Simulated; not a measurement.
# Band structures of MoTe₂ and WTe₂

MoTe₂ and WTe₂ in single layers of one structure, both from a PBEsol calculation by the program. They differ in one element alone, Mo and W, which stand in one column of the periodic table. Each panel has its zero at its own valence-band top.

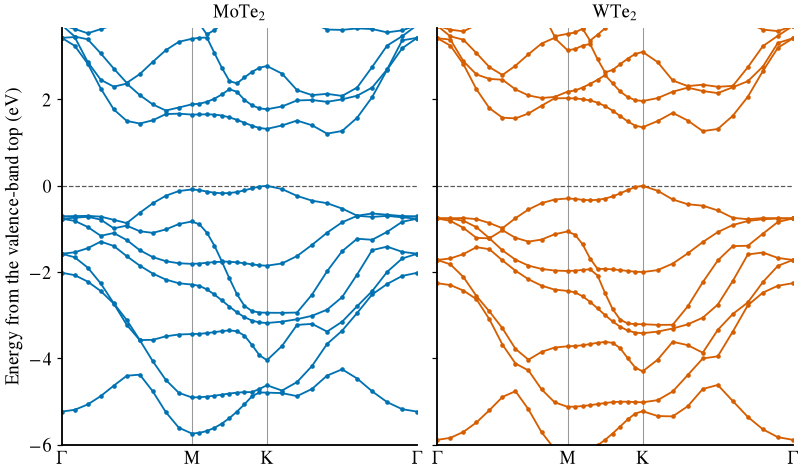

```
compound  a (Å)  gap on the path (eV)      kind  valence top                               conduction bottom
   MoTe₂   3.44                  1.21  indirect            K  between K and Γ (about 40 % of the way from K)
    WTe₂   3.45                  1.27  indirect            K  between K and Γ (about 40 % of the way from K)
```

From MoTe₂ to WTe₂ the gap rises, from 1.21 to 1.27 eV. Both gaps are indirect on this path. Spin–orbit coupling is left out, which matters most for the heaviest of them.

Run times and hardware (SCF and bands, PBEsol, 3 atoms, k-mesh 6×6×1, cutoff 420 eV), all on 1 × NVIDIA H100 80GB HBM3 (shared by up to 6 runs) with 3 threads of AMD EPYC 7R13 (Zen 3), shared host:

| formula | wall time |
| --- | --- |
| Te2Mo | 7.1 s |
| Te2W | 6.1 s |
